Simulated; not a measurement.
GeH$_{4}$SClF: several calculations on one system

## 1. Relaxation

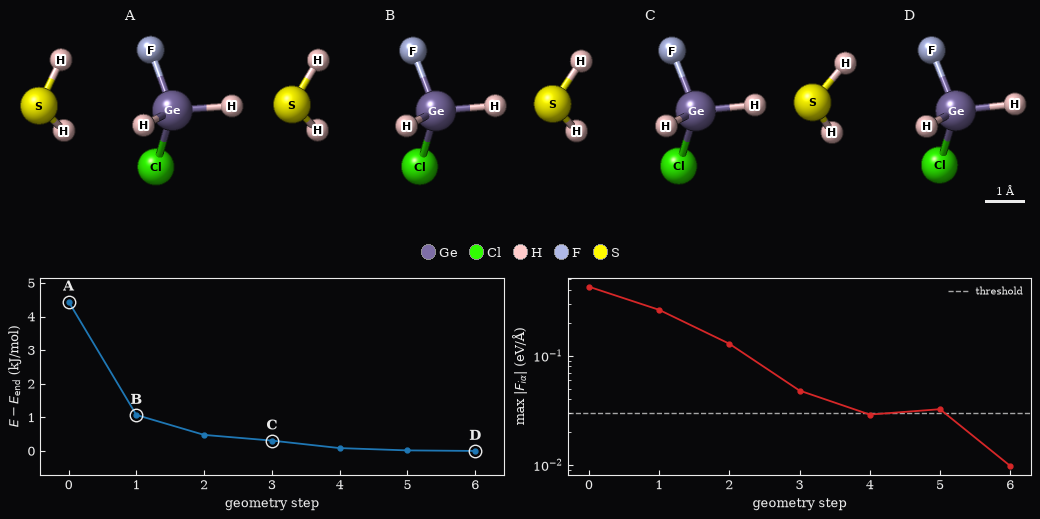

Frames of a relaxation of GeH4SClF, marked on the history of the run. The picture is a ball-and-stick view, seen at a tilt.

The run was meant to prepare an end point of a later path (reaction) calculation, from a guessed geometry; whether the relaxed structure still is that end point isn't judged here.

The calculation used RKS PBE-D4/def2-SVP. Set-up: no spin polarisation; force threshold 0.03 eV/Å; at most 50 steps.

### What happens along the run?

The largest move after the best rigid fit is that of an H atom, 0.31 Å. Largest moves by element: H 0.31 Å, S 0.20 Å, Cl 0.10 Å, Ge 0.09 Å, F 0.05 Å. Near-neighbour distances that change, for instance: Ge–S 3.457 → 3.720 Å, Cl–Ge 2.206 → 2.170 Å, H–S 1.387 → 1.362 Å, F–Ge 1.757 → 1.763 Å. After 6 geometry steps the energy has fallen by 4.44 kJ/mol. Largest force component: 0.43 eV/Å at the start, 0.0098 eV/Å at the end. The run took 15 s on 2 threads of AMD EPYC 7R43 64-Core Processor (Zen 3), on a shared host, peak memory 0.17 GiB. From step 0 to 1: the S atom moves most (0.19 Å), energy −3.37 kJ/mol. From step 1 to 3: an H atom moves most (0.08 Å), energy −0.76 kJ/mol. From step 3 to 6: H atoms move most (0.12 Å), energy −0.31 kJ/mol.

Limits of the set-up: the start holds two separate molecules, 2.3 Å apart at their closest, whose relative position is a soft coordinate.

## 2. Relaxation

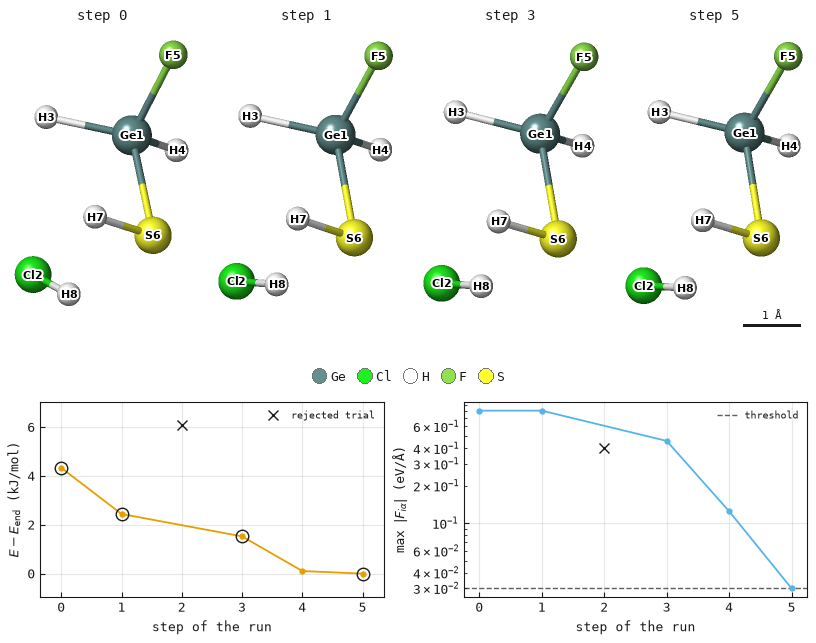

Frames of a relaxation of GeH4SClF, marked on the history of the run. The picture is a ball-and-stick view, seen from a free direction.

The run was meant to prepare an end point of a later path (reaction) calculation, from a guessed geometry; whether the relaxed structure still is that end point isn't judged here.

Method: RKS PBE-D4/def2-SVP. (no spin polarisation; force threshold 0.03 eV/Å; at most 50 steps)

### What happens along the run?

Over 4 accepted moves (5 points after the start) the energy falls by 4.33 kJ/mol. Largest force component: 0.8 eV/Å at the start, 0.03 eV/Å at the end. The line search rejected the trial step at point 2 of the run, counted from 0. The largest move after the best rigid fit is that of Cl2, 0.23 Å. By element the largest moves are Cl 0.23 Å, H 0.16 Å, S 0.14 Å, F 0.09 Å, Ge 0.05 Å. Near-neighbour distances that change, for instance: Ge1–Cl2 3.423 → 3.560 Å, Cl2–H8 1.343 → 1.322 Å, Ge1–S6 2.251 → 2.256 Å, Ge1–F5 1.763 → 1.759 Å. From step 0 to 1: H8 moves most (0.19 Å), energy −1.89 kJ/mol. From step 1 to 3: Cl2 moves most (0.10 Å), energy −0.92 kJ/mol. From step 3 to 5: Cl2 moves most (0.05 Å), energy −1.52 kJ/mol.

```json
{"step": "0", "E − E(0), kJ/mol": "0.00", "largest force component, eV/Å": "0.8043", "note": ""}
{"step": "1", "E − E(0), kJ/mol": "-1.89", "largest force component, eV/Å": "0.8043", "note": ""}
{"step": "2", "E − E(0), kJ/mol": "1.74", "largest force component, eV/Å": "0.4055", "note": "rejected"}
{"step": "3", "E − E(0), kJ/mol": "-2.81", "largest force component, eV/Å": "0.4590", "note": ""}
{"step": "4", "E − E(0), kJ/mol": "-4.22", "largest force component, eV/Å": "0.1246", "note": ""}
{"step": "5", "E − E(0), kJ/mol": "-4.33", "largest force component, eV/Å": "0.0299", "note": ""}
```

Limits of the set-up: the start holds two separate molecules, 2.6 Å apart at their closest, whose relative position is a soft coordinate.

## 3. Path

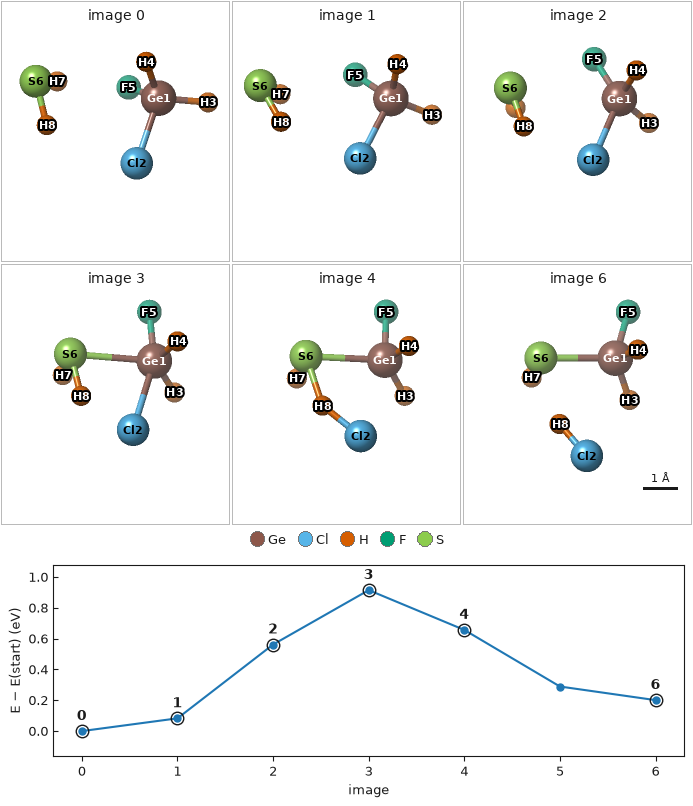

A nudged-elastic-band calculation for GeH4SClF, made up at the start of GeH2ClF and H$_{2}$S. Images are numbered from 0 (start) to 6 (end). A ball-and-stick model, seen at a tilt.

Computed with RKS PBE-D4/def2-SVP. Run with 5 movable images; climbing image; force threshold 0.05 eV/Å; iteration limit 60; starting path through a guess of the saddle point.

### What happens along the path, and what is the barrier?

Breaking: Ge1–Cl2 (2.17 → 2.51 at the top → 3.56 Å), S6–H8 (1.36 → 1.45 at the top → 2.31 Å). Forming: Cl2–H8 (2.92 → 1.89 at the top → 1.32 Å), Ge1–S6 (3.72 → 2.53 at the top → 2.26 Å). Forward barrier 0.91 eV, backward barrier 0.71 eV, with image 3 at the top; the reaction energy is +0.20 eV. The band is converged.

Limits of the set-up: the start holds two separate molecules, 2.3 Å apart at their closest, whose relative position is a soft coordinate.

Cost: 2.6 min on 2 threads of AMD EPYC 7R43 64-Core Processor (Zen 3) (shared host), peak memory 0.17 GiB.
